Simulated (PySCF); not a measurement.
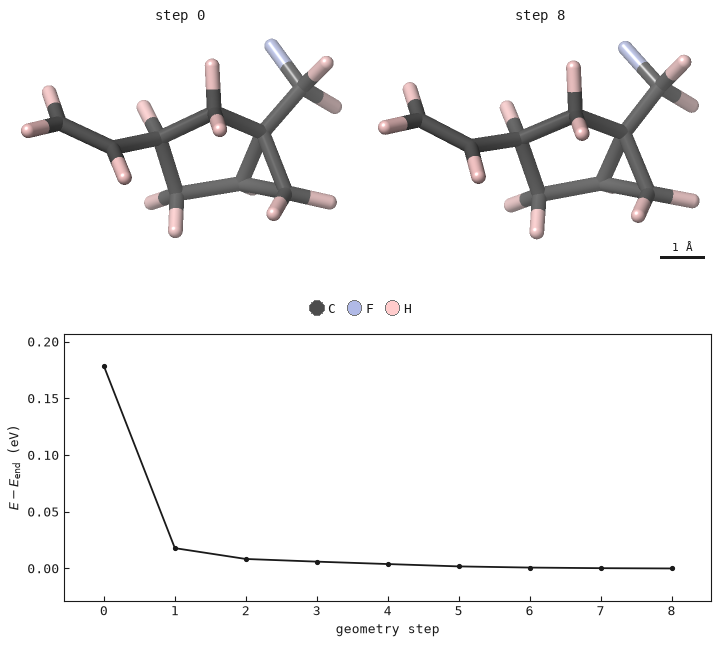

First and last geometry of a relaxation of C9H13F, with the history of the run. Style: stick. Shown at a tilt.

The start comes from GFN2-xTB. Its atoms were then displaced at random by about 0.01 Å.

The calculation used PBE0-D3(BJ)/def2-SVP geometry optimisation, gas phase in PySCF. 

Q: What do the curves and the structures tell?

A: It converged. The F atom moves most after the best rigid fit: 0.16 Å. By element the largest moves are F 0.16 Å, H 0.14 Å, C 0.10 Å. Some distances before and after: C–C 1.551 → 1.520 Å, C–H 1.071 → 1.100 Å, C–C 1.518 → 1.544 Å, C–H 1.123 → 1.104 Å. Bond angles that change, for instance: C–C–C 107.2° → 104.1°, C–C–C 111.6° → 114.5°, H–C–H 109.6° → 106.7°. Over 8 geometry steps the energy falls by 0.178 eV. Cost: 2.3 min on 1 thread of Intel(R) Xeon(R) 6975P-C (shared host).
